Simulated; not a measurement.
# RbCl: single-point calculation

System: RbCl (Pm-3m, 2 atoms in the cell).
Method: DFT, r2SCAN, plane waves, PAW, no spin polarisation.

The structure was built on a prototype by a generator. The geometry comes from this level: r2SCAN. It belongs to a series of runs on one base structure; here: kpoints.mp_grid.grid = [3, 3, 3].

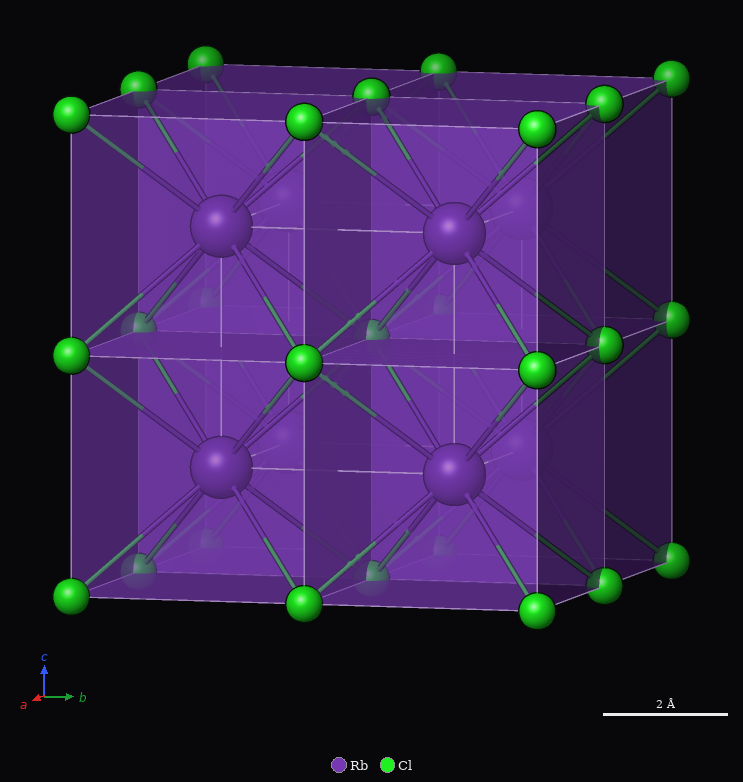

Figure 1. The structure (polyhedral view of the cell of the calculation, seen slightly off an axis; polyhedra are completed across the faces of the cell). An atom can appear more than once, as a periodic image.

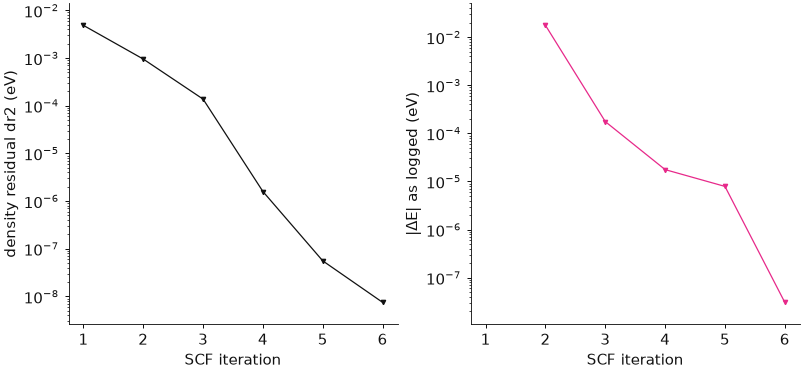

Figure 2. Convergence of the self-consistent field: density residual dr2 and size of the energy change against the SCF iteration. The residual falls at every step.

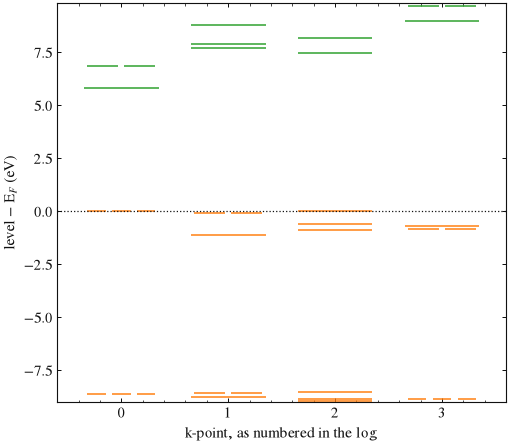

Figure 3. Kohn–Sham levels near the Fermi level (dotted) at the few k-points that the log prints; levels within 0.02 eV of each other stand side by side. Among these points the highest filled and lowest empty levels are 5.84 eV apart, which is the gap on the mesh.

The input that produced these results follows, with the program's output.

The input
```yaml
crystal:
  lattice:
    - [3.9324528431, 0.0, 0.0]
    - [0.0, 3.9324528431, 0.0]
    - [0.0, 0.0, 3.9324528431]
  atoms:
    - { symbol: Rb, position: [0.0, 0.0, 0.0] }
    - { symbol: Cl, position: [0.5, 0.5, 0.5] }
kpoints:
  mp_grid: { grid: [3, 3, 3] }
hamiltonian:
  xc: r2scan
scf:
  occupations: { method: fixed }
  n_extra_bands: 4
output:
  forces: true
  stress: true
  eigenvalues: true
```

Command:
```bash
dft run input.yaml --threads 4 --pin off --max-ram 3686MiB --backend cpu --events-out ev --progress --plain --runs-dir out
```

Log
```
scf.n_extra_bands = 4 over 8 filled bands (N_el = 16.0): the run solves 12 bands
Engine: dft, aarch64-unknown-linux-gnu
Pseudopotentials: kind: paw
Pseudopotential: Rb, paw, valence charge 9, recommended cutoff 500 eV (meta_gga), Rb.paw
Pseudopotential: Cl, paw, valence charge 7, recommended cutoff 500 eV (meta_gga), Cl.paw
Functional definition: r2SCAN
  parameter k0 = 0.174
  parameter k1 = 0.065
  parameter a1 = 4.9479
  exchange = r2scan_x(k0 = k0, k1 = k1, a1 = a1)
  correlation = r2scan_c
Crystal: 2 atoms, lattice volume = 60.812 Å³
Basis set: ecut = 500 eV, 1551 PW (Γ), exchange–correlation on 120×120×120 points (64 copies of the dense FFT grid, shifted against one another)
Bands: 12, of which v1, the nominal top of the filled ones, is band 8 counted from 1 (7 counted from 0)
Symmetry: 48 space group operations
Space group: Pm-3m (ITA 221), of the structure as read, at distance tolerance 3.9e-5 Å
k-points: 4 of 27
Non-local potential: Rb, projectors of the file, l = 0: 3, l = 1: 2, l = 2: 2
Non-local potential: Cl, projectors of the file, l = 0: 2, l = 1: 2, l = 2: 2
PAW form: soft (Blöchl's): semilocal exchange-correlation on the pseudo side does not see the compensation charge
PAW frozen core: Rb, regenerated for the run's functional (the file was generated under x = pbe(κ = 0.804, μ = 0.2195149727645171), c = pbe(β = 0.06672455060314922))
PAW frozen core: Cl, regenerated for the run's functional (the file was generated under x = pbe(κ = 0.804, μ = 0.2195149727645171), c = pbe(β = 0.06672455060314922))
PAW one-centre angular grid: Rb, 302 points (default); XC on 160 Gauss nodes
PAW one-centre angular grid: Cl, 302 points (default); XC on 160 Gauss nodes
Initial density: superposition of atomic densities (neutral atoms: chi_scale 0, normalization atom), corrected by the library's trained network
Initial wavefunctions: pseudopotential atomic-orbital guess
Functional: x = r2scan, c = r2scan; τ floored in thin density (d = 2e-4 eV/Å³)
SCF iter   1: F=—  HF=-4365.895205 eV  |F-HF|=—  |Δ(HF+E_count)|=         —  Δρ=4.13e-3  dr2=4.83e-3  dr2_τ=1.87e-3  ethr=1.77e-3  ⟨swp⟩=6.5  Hψ=280  notcnv=0  defer=5
preconditioner: auto → none  [insulator: Δε(μ)=5.857 eV  Ē_g=14.964 eV  n_scr=6 (ndim 8)  ℏωp=17.8 eV  f_vac=0.000  ε∞_Penn≈2.4]
SCF iter   2: F=—  HF=-4365.912682 eV  |F-HF|=—  |Δ(HF+E_count)|=   1.75e-2  Δρ=1.99e-3  dr2=9.49e-4  dr2_τ=1.12e-4  ethr=3.02e-5  ⟨swp⟩=3.0  Hψ=131  notcnv=0  defer=6
SCF iter   3: F=—  HF=-4365.912858 eV  |F-HF|=—  |Δ(HF+E_count)|=   1.75e-4  Δρ=5.95e-4  dr2=1.37e-4  dr2_τ=3.45e-5  ethr=5.93e-6  ⟨swp⟩=3.5  Hψ=89  notcnv=0  defer=6
SCF iter   4: F=—  HF=-4365.912840 eV  |F-HF|=—  |Δ(HF+E_count)|=   1.76e-5  Δρ=7.19e-5  dr2=1.58e-6  dr2_τ=2.16e-7  ethr=8.56e-7  ⟨swp⟩=2.0  Hψ=60  notcnv=0  defer=6
SCF iter   5: F=—  HF=-4365.912848 eV  |F-HF|=—  |Δ(HF+E_count)|=   7.88e-6  Δρ=1.32e-5  dr2=5.55e-8  dr2_τ=1.84e-8  ethr=9.86e-9  ⟨swp⟩=2.0  Hψ=74  notcnv=0  defer=2
SCF iter   6: F=-4365.912848 eV  HF=-4365.912848 eV  |F-HF|=7.03e-10  |Δ(HF+E_count)|=   3.07e-8  Δρ=3.82e-6  dr2=7.48e-9  dr2_τ=3.00e-9  ethr=3.47e-10  ⟨swp⟩=5.5  Hψ=309  notcnv=0
SCF 1 converged in 6 iterations: F = -4365.912848 eV  dr2 = 7.48e-9
  greatest PAW one-centre occupation: 0.973 electrons in one spin orbital (limit 2), on the Rb atom at site 0 (counted from 0), in its partial waves of l = 0
SCF converged after 6 iterations
Free energy (F): -4365.912848 eV
Harris-Foulkes:  -4365.912848 eV  (|F-HF|=7.03e-10)
Internal energy: -4365.912848 eV  (E = F + TS)
E sigma→0 (E₀):  -4365.912848 eV
Fermi energy:    2.171921 eV
--- Per-component energies (eV) ---
  E_band       = -97.116714
  E_kinetic    = 354.991110
  E_local      = -710.836421  (includes V_loc(G=0)·N_el)
  E_nonlocal   = 200.309729
  E_hartree    = 181.579819
  E_xc         = -230.023739
  E_vxc        = -287.298936  (∫ρ·V_xc dr)
  E_paw        = -3301.336247  (= ΣΔE_a)
  E_vpaw       = -32.823825  (= ΣTr[D̂ρ^β])
  E_aug_tail   = 0.000037  (compensation charges beyond the density's cutoff)
  E_vtau       = 15.381934  (kinetic-family band-sum trace: ∫τ·v_τ [+ j·A + Jᵃ·Aᵃ] dr)
  E_ewald      = -860.313803
  E_core_change = -0.283334  (= ΣΔE_core)
  E_smearing   = -0.000000  (= −TS)
  E_closure    = -0.000000  (closes the sum)
  Σ components = -4365.912848   (vs F -4365.912848, Δ=0.00e0)
--- Forces (eV/Å), atoms counted from 1 ---
  atom   1  Rb    -0.00000000    -0.00000000     0.00000000
  atom   2  Cl     0.00000000     0.00000000     0.00000000
  max |Σ_I F_I| component: 2.73e-30 eV/Å
--- Stress (GPa, compression-positive) ---
        0.076841      -0.000000       0.000000
       -0.000000       0.076841       0.000000
        0.000000       0.000000       0.076841
  P = ⅓ Tr σ = 0.0768 GPa (0.768 kbar)
--- Band table (eV) ---
  k-point 0: bands = ["-23.0938", "-10.6864", "-6.4466", "-6.4466", "-6.4466", "2.1619", "2.1619", "2.1619", "8.0070", "9.0340", "9.0340", "14.0140"]
  k-point 1: bands = ["-23.0661", "-10.7008", "-6.6107", "-6.3941", "-6.3941", "1.0432", "2.0827", "2.0827", "9.8887", "10.0653", "10.9383", "13.6436"]
  k-point 2: bands = ["-23.0406", "-10.5859", "-6.7861", "-6.6707", "-6.3542", "1.2961", "1.5513", "2.1719", "9.6440", "10.3466", "12.2301", "12.5703"]
  k-point 3: bands = ["-23.0162", "-10.4752", "-6.7029", "-6.7029", "-6.6937", "1.3291", "1.3291", "1.4726", "11.1444", "11.8354", "11.8354", "12.0441"]
```

Summary

- outcome: converged
- space group (tolerance 0.01 Å): Pm-3m (221)
- electrons treated: 16
- free energy: −4365.9128 eV
- Fermi energy: 2.172 eV
- gap on the k-point mesh: 5.84 eV
- pressure: 0.08 GPa
- largest force (length of the vector): under 0.001 eV/Å
- hardware: 4 threads of Arm Neoverse V1, 112 GiB of memory available, shared host
- wall time: 0.64 s (CPU time 1.8 s)
- peak memory: 0.39 GiB

Notes

Settings chosen away from the usual ones: kpoints.mp_grid.grid = [3, 3, 3].
